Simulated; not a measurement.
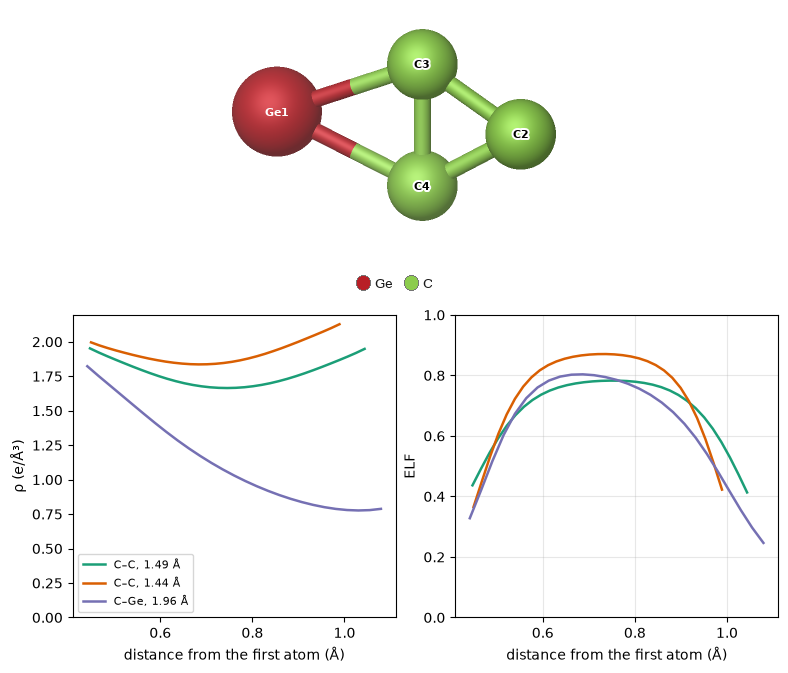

*C3Ge. Electron density and electron localisation function along straight lines between neighbouring atoms. The curves leave out the atomic cores. The structure is drawn too.*

Geometry: PBE-D4/def2-TZVP.

These are results of an electronic-structure code, RKS PBE0-D4/def2-TZVP, not measurements.

What can be read from the curves?

C–C (1.49 Å): ρ is about 1.7 e/Å³ halfway; the ELF peaks at about 0.80 between the atoms: localised, covalent bonding.
C–C (1.44 Å): ρ is about 1.8 e/Å³ halfway; the ELF peaks at about 0.85 between the atoms, as expected for localised, covalent bonding.
C–Ge (1.96 Å): ρ is about 0.79 e/Å³ halfway; the ELF peaks at about 0.80 in the valence shell of C, 0.7 Å from its nucleus, and is about 0.50 at the midpoint.

Time and hardware: the PBE0-D4/def2-TZVP single point behind this (4 atoms in its input) took 1.1 s on 4 threads of Arm Neoverse V1. The host was shared with other jobs. The program was a development build.
